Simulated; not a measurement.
# Ca3Cl: a trial structure relaxed

Aim: relax Ca3Cl from this start, Cu3Pd type (P4/mmm, No. 123), and see where it ends.

Program: an electronic-structure code. Level of theory: DFT PBE, scalar-relativistic, plane waves, PAW. These are calculated values, not measurements.

1 further run of the same task is left out (it didn't finish).

### Step 1. Starting point

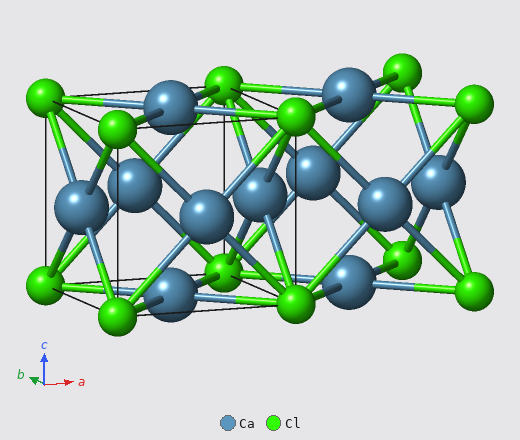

The starting structure, seen slightly off an axis (calcium blue, chlorine green). 2×1×1 cells are drawn. Atoms on the faces are drawn again on the opposite ones.

Coordinates:

```xyz
4
Lattice="4.7441 0.0000 0.0000 0.0000 4.7441 0.0000 0.0000 0.0000 4.6954" Properties=species:S:1:pos:R:3 pbc="T T T"
Ca    0.0000    2.3721    2.3477
Ca    2.3721    0.0000    2.3477
Ca    2.3721    2.3721    0.0000
Cl    0.0000    0.0000    0.0000
```

### Step 2. Probe: one point at the start

input.yaml

```yaml
crystal:
  lattice:
    - [4.7441233013, 0.0, 0.0]
    - [0.0, 4.7441233013, 0.0]
    - [0.0, 0.0, 4.6953603352]
  atoms:
    - { symbol: Ca, position: [0.0, 0.5, 0.5] }
    - { symbol: Ca, position: [0.5, 0.0, 0.5] }
    - { symbol: Ca, position: [0.5, 0.5, 0.0] }
    - { symbol: Cl, position: [0.0, 0.0, 0.0] }
basis:
  ecutwfc: 420
kpoints:
  mp_grid: { grid: [4, 4, 4] }
hamiltonian:
  xc: pbe
scf:
  occupations: { method: gaussian, width: 0.1 }
  lower_state_search: "off"
output:
  forces: true
  stress: true
  eigenvalues: true
```

Run with:

```
$ dft run input.yaml --threads 1 --pin off --max-ram 2560MiB --backend cpu --events-out ev --progress --plain --runs-dir out
```

The log of the run (excerpt; [...] marks lines left out):

```text
Warning: RAYON_NUM_THREADS=1 ignored (pool sized by the plan → 1); use --threads N
[...]
Pseudopotentials: kind: paw
Pseudopotential: Ca, paw, valence charge 10, recommended cutoff 420 eV (normal), Ca.paw
Pseudopotential: Cl, paw, valence charge 7, recommended cutoff 420 eV (normal), Cl.paw
Functional definition: PBE
[...]
Crystal: 4 atoms, lattice volume = 105.677 Å³
Basis set: ecut = 420 eV, 2087 PW (Γ), exchange–correlation on 64×64×64 points (8 copies of the dense FFT grid, shifted against one another)
Bands: 23, of which v1, the nominal top of the filled ones, is band 19 counted from 1 (18 counted from 0)
Symmetry: 16 space group operations
Space group: P4/mmm (ITA 123), of the structure as read, at distance tolerance 4.7e-5 Å
k-points: 18 of 64
[...]
SCF iter   1: F=—  HF=-6530.236986 eV  |F-HF|=—  |Δ(HF+E_count)|=         —  Δρ=3.07e-3  dr2=1.45e-2  ethr=1.77e-3  ⟨swp⟩=7.0  Hψ=4342  notcnv=0
[...]
SCF iter   7: F=-6530.236014 eV  HF=-6530.236014 eV  |F-HF|=7.89e-10  |Δ(HF+E_count)|=   1.70e-8  Δρ=1.59e-6  dr2=4.08e-9  ethr=2.70e-10  ⟨swp⟩=7.3  Hψ=2036  notcnv=0
[...]
SCF converged after 7 iterations
Free energy (F): -6530.236014 eV
[...]
E sigma→0 (E₀):  -6530.226321 eV
Entropy (-TS):   -0.019387 eV (-4.847 meV/atom)
Fermi energy:    8.711886 eV
[...]
--- Forces (eV/Å), atoms counted from 1 ---
  atom   1  Ca     0.00000000     0.00000000     0.00000000
  atom   2  Ca    -0.00000000     0.00000000     0.00000000
  atom   3  Ca     0.00000000     0.00000000     0.00000000
  atom   4  Cl    -0.00000000    -0.00000000     0.00000000
[...]
--- Stress (GPa, compression-positive) ---
        9.228066       0.000000       0.000000
        0.000000       9.228066       0.000000
        0.000000       0.000000       8.870012
  P = ⅓ Tr σ = 9.1087 GPa (91.087 kbar)
--- Band table (eV; the first three rows and the last of 18) ---
  k-point 0: bands = ["-33.2016", "-33.1084", "-33.0864", "-14.4256", "-14.4256", "-14.4221", "-14.1994", "-14.1884", "-14.1884", "-13.9732", "-13.9732", "-13.9586", "-8.8558", "2.8510", "2.8510", "2.8607", "4.8911", "7.8555", "7.8761", "8.0898", "8.8011", "8.8366", "8.8366", "11.7092", [...]
[...]
```

It took 3 s on 1 thread of Arm Neoverse V1, shared host; peak memory 0.33 GiB.

The probe gives pressure 9.1 GPa, largest force 0.00 eV/Å, gap on this mesh none (metal). Stress or forces are large, so a loose relaxation on a coarse mesh comes first.

### Step 3. Coarse relaxation

input.yaml: that of step 2 with these lines changed.

```diff
@@ -23 +23,6 @@
   eigenvalues: true
+relax:
+  adjacent_minimum: "off"
+  f_tol: 0.04
+  max_steps: 70
+  cell: { stress_tol: 0.4 }
```

Run with:

```
$ dft run input.yaml --threads 1 --pin off --max-ram 2560MiB --backend cpu --events-out ev --progress --plain --runs-dir out
```

The log of the run:

```text
Warning: RAYON_NUM_THREADS=1 ignored (pool sized by the plan → 1); use --threads N
Engine: dft, aarch64-unknown-linux-gnu
[... 4 set-up lines as earlier in the session ...]
  parameter kappa = 0.804
  parameter beta = 0.06672455060314922
  exchange = pbe_x(kappa = kappa, mu = beta*pi^2/3)
  correlation = pbe_c(beta = beta)
Crystal: 4 atoms, lattice volume = 105.677 Å³
Basis set: ecut = 420 eV, 2087 PW (Γ), exchange–correlation on 64×64×64 points (8 copies of the dense FFT grid, shifted against one another)
Bands: 23, of which v1, the nominal top of the filled ones, is band 19 counted from 1 (18 counted from 0)
[... 2 set-up lines as earlier in the session ...]
k-points: 18 of 64
Non-local potential: Ca, projectors of the file, l = 0: 3, l = 1: 2, l = 2: 2
Non-local potential: Cl, projectors of the file, l = 0: 2, l = 1: 2, l = 2: 2
PAW form: soft (Blöchl's): semilocal exchange-correlation on the pseudo side does not see the compensation charge
PAW one-centre angular grid: Ca, 110 points (default); XC on 64 Gauss nodes
PAW one-centre angular grid: Cl, 110 points (default); XC on 64 Gauss nodes
Initial density: superposition of atomic densities (neutral atoms: chi_scale 0, normalization atom), corrected by the library's trained network
Initial wavefunctions: pseudopotential atomic-orbital guess
Functional: x = pbe(κ = 0.804, μ = 0.2195149727645171), c = pbe(β = 0.06672455060314922)
SCF iter   1: F=—  HF=-6530.236986 eV  |F-HF|=—  |Δ(HF+E_count)|=         —  Δρ=3.07e-3  dr2=1.45e-2  ethr=1.77e-3  ⟨swp⟩=7.0  Hψ=4342  notcnv=0
automatic band count: the SCF goes on with 27 bands, as 23 were too few: the levels above may hold too much charge
preconditioner: auto → Kerker (q_TF=auto, 2.290 Å⁻¹)  [metal: Δε(μ)=0.035 eV  Ē_g=5.277 eV  σ=0.100 eV  W_gap=0.19  n_scr=18 (ndim 8)  ℏωp=12.0 eV  f_vac=0.000  D(μ)=3.93/eV (n_scr^D=26)]
SCF iter   2: F=—  HF=-6530.236294 eV  |F-HF|=—  |Δ(HF+E_count)|=   6.93e-4  Δρ=1.87e-3  dr2=5.37e-3  ethr=3.92e-5  ⟨swp⟩=1.4  Hψ=641  notcnv=0
SCF iter   3: F=—  HF=-6530.236134 eV  |F-HF|=—  |Δ(HF+E_count)|=   1.60e-4  Δρ=4.14e-4  dr2=2.77e-4  ethr=1.45e-5  ⟨swp⟩=2.0  Hψ=546  notcnv=0
SCF iter   4: F=—  HF=-6530.236118 eV  |F-HF|=—  |Δ(HF+E_count)|=   1.59e-5  Δρ=9.58e-5  dr2=1.03e-5  ethr=7.50e-7  ⟨swp⟩=2.1  Hψ=526  notcnv=0
SCF iter   5: F=—  HF=-6530.236014 eV  |F-HF|=—  |Δ(HF+E_count)|=   1.04e-4  Δρ=2.95e-5  dr2=1.22e-6  ethr=2.77e-8  ⟨swp⟩=2.3  Hψ=663  notcnv=0
SCF iter   6: F=—  HF=-6530.236014 eV  |F-HF|=—  |Δ(HF+E_count)|=   9.60e-9  Δρ=6.88e-6  dr2=1.12e-7  ethr=3.30e-9  ⟨swp⟩=2.2  Hψ=562  notcnv=0
SCF iter   7: F=-6530.236014 eV  HF=-6530.236014 eV  |F-HF|=7.89e-10  |Δ(HF+E_count)|=   1.70e-8  Δρ=1.59e-6  dr2=4.08e-9  ethr=2.70e-10  ⟨swp⟩=7.3  Hψ=2036  notcnv=0
SCF 1 converged in 7 iterations: F = -6530.236014 eV  dr2 = 4.08e-9
relax step   1: F+E_penalty+E_count = -6530.23601389 eV  Δ(F+E_penalty+E_count) = +0.000e0 eV  max|allowed force component| = 3.555e-29 eV/Å  Δτ_max = 0.0000 Å  P = +9.109 GPa  Ω = 105.677 Å³  (7 SCF iters, dr2 threshold 1.00e-7 eV, accepted)
Crystal: 4 atoms, lattice volume = 121.629 Å³
Basis set: ecut = 420 eV, 2413 PW (Γ), exchange–correlation on 64×64×64 points (8 copies of the dense FFT grid, shifted against one another)
Bands: 27, of which v1, the nominal top of the filled ones, is band 19 counted from 1 (18 counted from 0)
Initial density: handed on by an earlier stage of this run
Initial wavefunctions: those handed on with the density
iter 1 solved again at ethr=2.43e-3 eV; its pass at ethr=3.10e-3 eV (dr2=8.99e-1 eV) is discarded
SCF iter   1: F=—  HF=-6531.149367 eV  |F-HF|=—  |Δ(HF+E_count)|=         —  Δρ=1.38e-2  dr2=9.03e-1  ethr=2.43e-3  ⟨swp⟩=1.0  Hψ=2668  notcnv=0
preconditioner: auto → Kerker (q_TF=auto, 2.237 Å⁻¹)  [metal: Δε(μ)=0.008 eV  Ē_g=5.429 eV  σ=0.100 eV  W_gap=0.04  n_scr=26 (ndim 8)  ℏωp=11.2 eV  f_vac=0.000  D(μ)=7.38/eV (n_scr^D=80)]
SCF iter   2: F=—  HF=-6530.971715 eV  |F-HF|=—  |Δ(HF+E_count)|=   1.78e-1  Δρ=6.91e-3  dr2=2.91e-1  ethr=2.43e-3  ⟨swp⟩=2.0  Hψ=627  notcnv=0
SCF iter   3: F=—  HF=-6530.889891 eV  |F-HF|=—  |Δ(HF+E_count)|=   8.18e-2  Δρ=2.59e-3  dr2=2.43e-2  ethr=7.86e-4  ⟨swp⟩=2.0  Hψ=757  notcnv=0  defer=39
SCF iter   4: F=—  HF=-6530.883944 eV  |F-HF|=—  |Δ(HF+E_count)|=   5.95e-3  Δρ=6.15e-4  dr2=5.57e-4  ethr=6.57e-5  ⟨swp⟩=2.0  Hψ=516  notcnv=0  defer=39
SCF iter   5: F=—  HF=-6530.884260 eV  |F-HF|=—  |Δ(HF+E_count)|=   3.16e-4  Δρ=1.20e-4  dr2=3.85e-5  ethr=1.50e-6  ⟨swp⟩=2.0  Hψ=567  notcnv=0  defer=39
SCF iter   6: F=—  HF=-6530.884398 eV  |F-HF|=—  |Δ(HF+E_count)|=   1.38e-4  Δρ=1.98e-5  dr2=7.01e-7  ethr=1.04e-7  ⟨swp⟩=2.0  Hψ=608  notcnv=0  defer=40
SCF iter   7: F=-6530.884398 eV  HF=-6530.884398 eV  |F-HF|=4.27e-10  |Δ(HF+E_count)|=   8.01e-9  Δρ=4.47e-6  dr2=2.75e-8  ethr=1.08e-9  ⟨swp⟩=9.3  Hψ=2314  notcnv=0
SCF 2 converged in 7 iterations: F = -6530.884398 eV  dr2 = 2.75e-8
relax step   2: F+E_penalty+E_count = -6530.88439799 eV  Δ(F+E_penalty+E_count) = -6.484e-1 eV  max|allowed force component| = 5.502e-29 eV/Å  Δτ_max = 0.0000 Å  P = +4.399 GPa  Ω = 121.629 Å³  energy of the carried Pulay correction = -5.715e-4 eV  (7 SCF iters, dr2 threshold 4.00e-7 eV, accepted)
Crystal: 4 atoms, lattice volume = 138.779 Å³
Basis set: ecut = 420 eV, 2721 PW (Γ), exchange–correlation on 64×64×64 points (8 copies of the dense FFT grid, shifted against one another)
iter 1 solved again at ethr=2.17e-3 eV; its pass at ethr=3.10e-3 eV (dr2=8.01e-1 eV) is discarded
SCF iter   1: F=—  HF=-6531.414430 eV  |F-HF|=—  |Δ(HF+E_count)|=         —  Δρ=1.20e-2  dr2=8.04e-1  ethr=2.17e-3  ⟨swp⟩=1.0  Hψ=2744  notcnv=0
preconditioner: auto → Kerker (q_TF=auto, 2.189 Å⁻¹)  [metal: Δε(μ)=0.017 eV  Ē_g=5.028 eV  σ=0.100 eV  W_gap=0.10  n_scr=26 (ndim 8)  ℏωp=10.5 eV  f_vac=0.000  D(μ)=7.18/eV (n_scr^D=80)]
SCF iter   2: F=—  HF=-6531.257547 eV  |F-HF|=—  |Δ(HF+E_count)|=   1.57e-1  Δρ=5.88e-3  dr2=2.53e-1  ethr=2.17e-3  ⟨swp⟩=2.0  Hψ=617  notcnv=0
SCF iter   3: F=—  HF=-6531.187677 eV  |F-HF|=—  |Δ(HF+E_count)|=   6.99e-2  Δρ=2.36e-3  dr2=2.51e-2  ethr=6.85e-4  ⟨swp⟩=2.0  Hψ=758  notcnv=0  defer=39
SCF iter   4: F=—  HF=-6531.181127 eV  |F-HF|=—  |Δ(HF+E_count)|=   6.55e-3  Δρ=5.97e-4  dr2=6.46e-4  ethr=6.78e-5  ⟨swp⟩=2.0  Hψ=513  notcnv=0  defer=39
SCF iter   5: F=—  HF=-6531.181536 eV  |F-HF|=—  |Δ(HF+E_count)|=   4.09e-4  Δρ=1.44e-4  dr2=7.28e-5  ethr=1.75e-6  ⟨swp⟩=2.0  Hψ=568  notcnv=0  defer=39
SCF iter   6: F=—  HF=-6531.182456 eV  |F-HF|=—  |Δ(HF+E_count)|=   9.20e-4  Δρ=2.61e-5  dr2=2.16e-6  ethr=1.97e-7  ⟨swp⟩=2.0  Hψ=559  notcnv=0  defer=41
SCF iter   7: F=-6531.182456 eV  HF=-6531.182456 eV  |F-HF|=2.42e-8  |Δ(HF+E_count)|=   2.81e-8  Δρ=7.02e-6  dr2=1.26e-7  ethr=1.08e-9  ⟨swp⟩=9.7  Hψ=2399  notcnv=0
SCF 3 converged in 7 iterations: F = -6531.182456 eV  dr2 = 1.26e-7
relax step   3: F+E_penalty+E_count = -6531.18245625 eV  Δ(F+E_penalty+E_count) = -2.981e-1 eV  max|allowed force component| = 2.524e-29 eV/Å  Δτ_max = 0.0000 Å  P = +1.399 GPa  Ω = 138.779 Å³  energy of the carried Pulay correction = -1.104e-3 eV  (7 SCF iters, dr2 threshold 4.00e-7 eV, accepted)
Crystal: 4 atoms, lattice volume = 148.577 Å³
Basis set: ecut = 420 eV, 2913 PW (Γ), exchange–correlation on 64×64×64 points (8 copies of the dense FFT grid, shifted against one another)
iter 1 solved again at ethr=5.57e-4 eV; its pass at ethr=3.10e-3 eV (dr2=2.06e-1 eV) is discarded
SCF iter   1: F=—  HF=-6531.288274 eV  |F-HF|=—  |Δ(HF+E_count)|=         —  Δρ=5.89e-3  dr2=2.06e-1  ethr=5.57e-4  ⟨swp⟩=1.0  Hψ=2963  notcnv=0
preconditioner: auto → Kerker (q_TF=auto, 2.164 Å⁻¹)  [metal: Δε(μ)=0.079 eV  Ē_g=4.542 eV  σ=0.100 eV  W_gap=0.39  n_scr=26 (ndim 8)  ℏωp=10.1 eV  f_vac=0.000  D(μ)=5.42/eV (n_scr^D=32)]
SCF iter   2: F=—  HF=-6531.248621 eV  |F-HF|=—  |Δ(HF+E_count)|=   3.97e-2  Δρ=2.80e-3  dr2=6.44e-2  ethr=5.57e-4  ⟨swp⟩=1.6  Hψ=498  notcnv=0
SCF iter   3: F=—  HF=-6531.230768 eV  |F-HF|=—  |Δ(HF+E_count)|=   1.79e-2  Δρ=1.16e-3  dr2=8.50e-3  ethr=1.74e-4  ⟨swp⟩=1.8  Hψ=612  notcnv=0
SCF iter   4: F=—  HF=-6531.228298 eV  |F-HF|=—  |Δ(HF+E_count)|=   2.47e-3  Δρ=3.37e-4  dr2=2.00e-4  ethr=2.30e-5  ⟨swp⟩=2.0  Hψ=555  notcnv=0
SCF iter   5: F=—  HF=-6531.229872 eV  |F-HF|=—  |Δ(HF+E_count)|=   1.57e-3  Δρ=4.98e-5  dr2=7.27e-6  ethr=5.41e-7  ⟨swp⟩=2.0  Hψ=574  notcnv=0
SCF iter   6: F=—  HF=-6531.229874 eV  |F-HF|=—  |Δ(HF+E_count)|=   2.09e-6  Δρ=1.29e-5  dr2=5.22e-7  ethr=1.97e-8  ⟨swp⟩=2.0  Hψ=557  notcnv=0
SCF iter   7: F=-6531.229874 eV  HF=-6531.229874 eV  |F-HF|=4.58e-9  |Δ(HF+E_count)|=   3.03e-8  Δρ=3.46e-6  dr2=2.79e-8  ethr=1.08e-9  ⟨swp⟩=8.9  Hψ=2234  notcnv=0
SCF 4 converged in 7 iterations: F = -6531.229874 eV  dr2 = 2.79e-8
relax step   4: F+E_penalty+E_count = -6531.22987371 eV  Δ(F+E_penalty+E_count) = -4.742e-2 eV  max|allowed force component| = 3.727e-29 eV/Å  Δτ_max = 0.0000 Å  P = +0.137 GPa  Ω = 148.577 Å³  energy of the carried Pulay correction = -1.376e-3 eV  (7 SCF iters, dr2 threshold 4.00e-7 eV, accepted)
Basis set: ecut = 420 eV, 2913 PW (Γ), exchange–correlation on 72×72×72 points (8 copies of the dense FFT grid, shifted against one another)
Initial wavefunctions: pseudopotential atomic-orbital guess (no wavefunctions were taken with the density)
iter 1 solved again at ethr=9.56e-7 eV; its pass at ethr=3.10e-3 eV (dr2=3.54e-4 eV) is discarded
SCF iter   1: F=—  HF=-6531.237913 eV  |F-HF|=—  |Δ(HF+E_count)|=         —  Δρ=2.99e-4  dr2=1.60e-5  ethr=9.56e-7  ⟨swp⟩=3.0  Hψ=3695  notcnv=0
preconditioner: auto → Kerker (q_TF=auto, 2.164 Å⁻¹)  [metal: Δε(μ)=0.068 eV  Ē_g=4.325 eV  σ=0.100 eV  W_gap=0.37  n_scr=26 (ndim 8)  ℏωp=10.1 eV  f_vac=0.000  D(μ)=4.45/eV (n_scr^D=26)]
SCF iter   2: F=—  HF=-6531.237964 eV  |F-HF|=—  |Δ(HF+E_count)|=   5.12e-5  Δρ=1.55e-4  dr2=4.02e-6  ethr=4.32e-8  ⟨swp⟩=3.0  Hψ=866  notcnv=0
SCF iter   3: F=—  HF=-6531.238017 eV  |F-HF|=—  |Δ(HF+E_count)|=   5.34e-5  Δρ=1.06e-5  dr2=3.16e-8  ethr=1.09e-8  ⟨swp⟩=3.0  Hψ=862  notcnv=0
SCF iter   4: F=—  HF=-6531.238017 eV  |F-HF|=—  |Δ(HF+E_count)|=   9.54e-8  Δρ=9.70e-7  dr2=1.84e-9  ethr=6.92e-12  ⟨swp⟩=7.4  Hψ=2130  notcnv=0
SCF iter   5: F=-6531.238017 eV  HF=-6531.238017 eV  |F-HF|=3.64e-12  |Δ(HF+E_count)|=   1.71e-9  Δρ=3.87e-7  dr2=4.09e-10  ethr=4.98e-12  ⟨swp⟩=2.0  Hψ=1502  notcnv=0
SCF 5 converged in 5 iterations: F = -6531.238017 eV  dr2 = 4.09e-10
relax step   5: F+E_penalty+E_count = -6531.23801737 eV  Δ(F+E_penalty+E_count) = -8.144e-3 eV  max|allowed force component| = 2.564e-29 eV/Å  Δτ_max = 0.0000 Å  P = +0.240 GPa  Ω = 148.577 Å³  stress off target by 3.85e-1 GPa  SCF on the basis re-selected at this cell (its energy is not comparable with the rows above)  (5 SCF iters)
basis re-selected at this cell: Δ(F+E_penalty+E_count) = -8.144e-3 eV, ΔP = +0.103 GPa vs the last step (what re-selecting the basis moved, of the pressure what is left beyond the Pulay correction that the steps carried, after the strain that the cell walked since its last selection, with what the two solves' SCF thresholds leave and, on support functions, any second-order correction that the steps lacked; it is no measure of the basis error at this ecutwfc). The dense FFT grid was sized anew with the basis: this SCF ran on 36×36×36 points, the steps before it on 32×32×32, so part of this shift can come from that change (see relax.cell in the input reference). This SCF's stress stands 3.85e-1 GPa from its target on what of the cell is left free (relax.cell.stress_tol is 4.00e-1 GPa) and its largest allowed force component is 2.56e-29 eV/Å (relax.f_tol is 4.00e-2 eV/Å): within both
SCF converged after 5 iterations
Free energy (F): -6531.238017 eV
Harris-Foulkes:  -6531.238017 eV  (|F-HF|=3.64e-12)
Internal energy: -6531.215768 eV  (E = F + TS)
E sigma→0 (E₀):  -6531.226892 eV
Entropy (-TS):   -0.022250 eV (-5.562 meV/atom)
Fermi energy:    5.465203 eV
--- Per-component energies (eV) ---
  E_band       = -541.454804
  E_kinetic    = 986.917408
  E_local      = -2743.647987  (includes V_loc(G=0)·N_el)
  E_nonlocal   = 220.174753
  E_hartree    = 907.661714
  E_xc         = -514.896866
  E_vxc        = -630.263052  (∫ρ·V_xc dr)
  E_paw        = -3233.679250  (= ΣΔE_a)
  E_vpaw       = -189.959210  (= ΣTr[D̂ρ^β])
  E_aug_tail   = 0.000074  (compensation charges beyond the density's cutoff)
  E_ewald      = -2153.745613
  E_smearing   = -0.022250  (= −TS)
  E_closure    = 0.000000  (closes the sum)
  Σ components = -6531.238017   (vs F -6531.238017, Δ=0.00e0)
--- Forces (eV/Å), atoms counted from 1 ---
  atom   1  Ca     0.00000000     0.00000000     0.00000000
  atom   2  Ca     0.00000000    -0.00000000    -0.00000000
  atom   3  Ca     0.00000000    -0.00000000    -0.00000000
  atom   4  Cl     0.00000000     0.00000000     0.00000000
  max |Σ_I F_I| component: 7.61e-29 eV/Å
--- Stress (GPa, compression-positive) ---
        0.385449      -0.000000       0.000000
       -0.000000       0.385449       0.000000
        0.000000       0.000000      -0.050983
  P = ⅓ Tr σ = 0.2400 GPa (2.400 kbar)
--- Band table (eV; the first three rows and the last of 18) ---
  k-point 0: bands = ["-37.0495", "-37.0336", "-36.9763", "-18.1034", "-18.0970", "-18.0970", "-18.0601", "-18.0239", "-18.0239", "-17.9084", "-17.9084", "-17.8645", "-10.6646", "0.9275", "0.9275", "0.9418", "1.9371", "5.1992", "5.2814", "5.3370", "5.9534", "6.0047", "6.0047", "7.7101", "7.7101", "7.9576", "8.0199"]
  k-point 1: bands = ["-37.0485", "-37.0335", "-36.9772", "-18.0945", "-18.0916", "-18.0916", "-18.0613", "-18.0191", "-18.0191", "-17.9185", "-17.9185", "-17.8770", "-10.6567", "0.5762", "0.9155", "0.9155", "2.5540", "5.0171", "5.5548", "5.7860", "6.1108", "6.1341", "6.1341", "7.2914", "7.2914", "7.4336", "7.8310"]
  k-point 2: bands = ["-37.0475", "-37.0335", "-36.9782", "-18.0863", "-18.0863", "-18.0844", "-18.0626", "-18.0124", "-18.0124", "-17.9306", "-17.9306", "-17.8907", "-10.6489", "0.3319", "0.9036", "0.9036", "3.5652", "4.0449", "6.1070", "6.2929", "6.3301", "6.3773", "6.3773", "6.8365", "6.8365", "7.4989", "7.7063"]
  k-point 17: bands = ["-37.0405", "-37.0405", "-36.9781", "-18.1283", "-18.1121", "-18.1121", "-18.0520", "-18.0187", "-17.9741", "-17.9741", "-17.8904", "-17.8399", "-10.6426", "0.6850", "0.7237", "0.7237", "4.4963", "4.4963", "4.5017", "5.1785", "6.1287", "7.1884", "7.2951", "7.2951", "7.5129", "7.5129", "7.6677"]
--- Relaxed structure (4 steps of the walk, 4 accepted, 1 SCFs on fresh bases) ---
  F+E_penalty+E_count = -6531.23801737 eV   max|allowed force component| = 2.564e-29 eV/Å   (the final SCF, on the basis selected at the relaxed cell)
  cell:  # Å, volume = 148.5770 Å³
    - [5.3421883615986365, 1.5460593194795368e-33, 0.0]
    - [1.5460593194795368e-33, 5.342188361598636, 0.0]
    - [0.0, 0.0, 5.206108404163228]
  atoms:
    - { symbol: Ca, position: [-3.1735540349902456e-35, 0.49999999999999994, 0.5] }
    - { symbol: Ca, position: [0.49999999999999994, -3.012993212482943e-36, 0.5] }
    - { symbol: Ca, position: [0.49999999999999994, 0.49999999999999994, 0.0] }
    - { symbol: Cl, position: [9.653471674205179e-36, 2.6958360322215693e-36, 0.0] }
```

Run time: 17 s. Hardware: 1 thread of Arm Neoverse V1, shared host; peak memory 0.37 GiB.

Step by step:

| step | energy from step 1 (eV/cell) | largest force component (eV/Å) | pressure (GPa) | volume (Å³) |
| --- | --- | --- | --- | --- |
| 1 | 0.0000 | 0.0000 | 9.11 | 105.68 |
| 2 | -0.6484 | 0.0000 | 4.40 | 121.63 |
| 3 | -0.9464 | 0.0000 | 1.40 | 138.78 |
| 4 | -0.9939 | 0.0000 | 0.14 | 148.58 |
| 5 | -1.0020 | 0.0000 | 0.24 | 148.58 |

Step 1 is the start. Step 5 repeats the geometry before it on a plane-wave basis chosen anew for that cell, so its energy need not be comparable with the rows above.

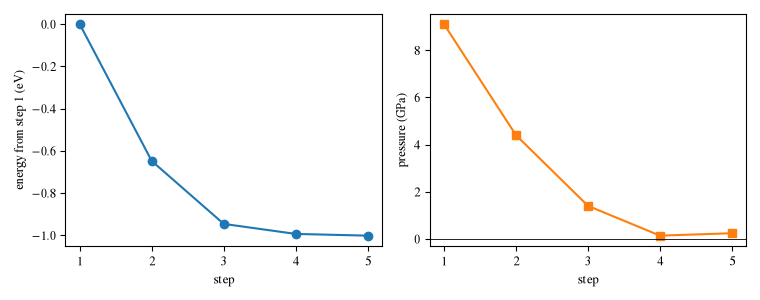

Energy and pressure along the relaxation.

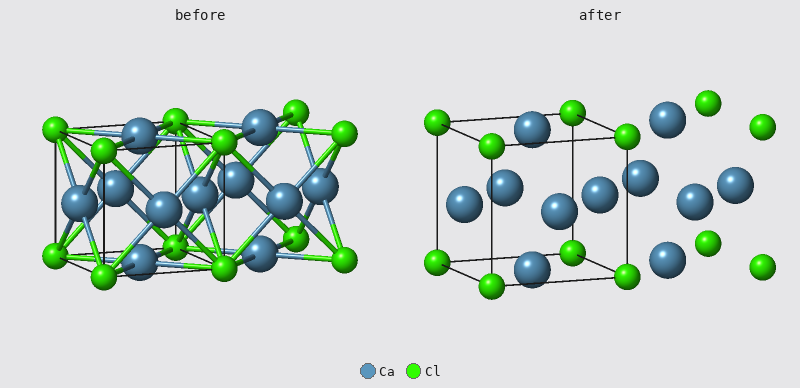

Before and after, at one scale.

|  | before | after | change |
| --- | --- | --- | --- |
| a (Å) | 4.744 | 5.342 | +12.6 % |
| b (Å) | 4.744 | 5.342 | +12.6 % |
| c (Å) | 4.695 | 5.206 | +10.9 % |
| volume (Å³/atom) | 26.42 | 37.14 | +40.6 % |
| shortest distance (Å) | 3.337 | 3.730 | +11.8 % |
| space group (0.01 Å) | P4/mmm | P4/mmm | same |

Forces and stress were held to the start's 16 operations: a distortion of lower symmetry was not tested.

(Continued in part 2 of 2.)
